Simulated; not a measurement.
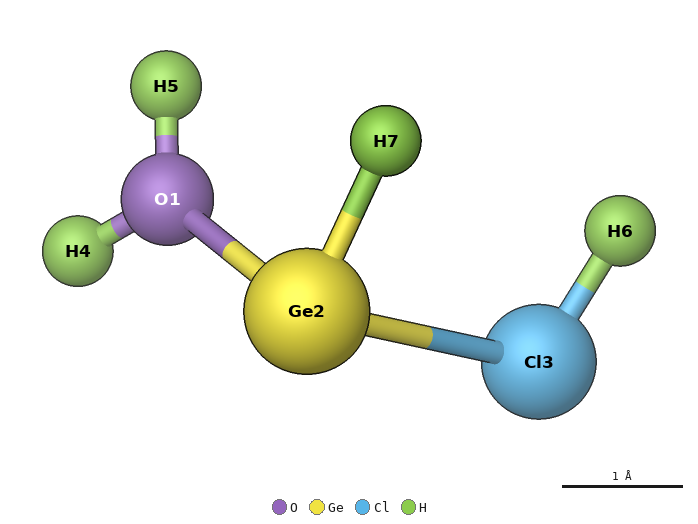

Atoms carry their numbers in the input. Charge +1, singlet. The geometry was computed by an optimisation with PBE0-D4/def2-TZVP. No frequency run is at hand to confirm it as a minimum.

Give the bond lengths.

```json
{"bond": "O1–Ge2", "length (Å)": "2.077"}
{"bond": "O1–H4", "length (Å)": "0.966"}
{"bond": "O1–H5", "length (Å)": "0.966"}
{"bond": "Ge2–Cl3", "length (Å)": "2.591"}
{"bond": "Ge2–H7", "length (Å)": "1.586"}
{"bond": "Cl3–H6", "length (Å)": "1.290"}
```

Cost: the PBE0-D4/def2-TZVP run behind this (7 atoms in its input) took 22 s of wall time on 2 threads of Arm Neoverse V1. The host was shared with other jobs. The program was a development build.
